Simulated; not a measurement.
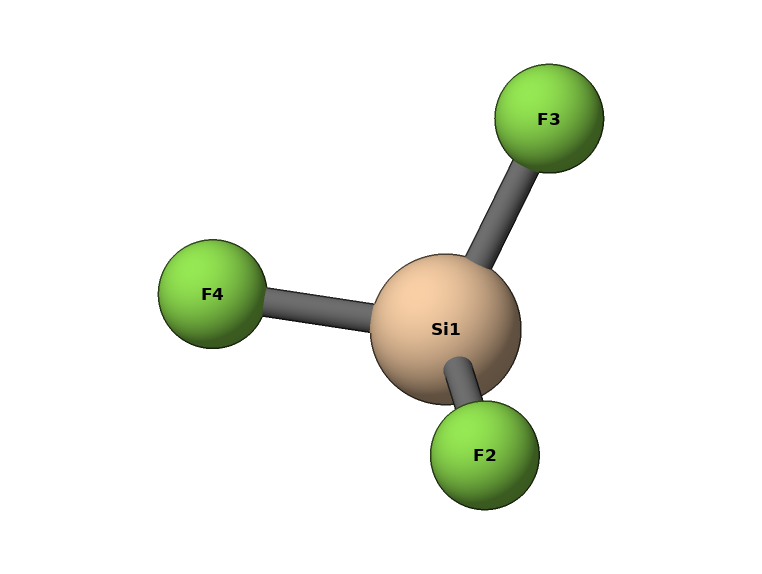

The questions are on Mulliken charges. Charge 0, doublet. The geometry was computed by an optimisation with PBE0-D4/def2-TZVP. Properties computed with UKS PBE0-D4/def2-TZVP.

List the Mulliken charges.

| atom | value (e) |
| --- | --- |
| Si1 | 0.78 |
| F2 | −0.26 |
| F3 | −0.26 |
| F4 | −0.26 |

Mulliken values depend strongly on the basis set and can even reverse the polarity of a bond.

Run time: the PBE0-D4/def2-TZVP vibrational analysis behind this (4 atoms in its input) took 20 s on 4 threads of AMD EPYC 7R13. The host was shared with other jobs. The program was a development build.
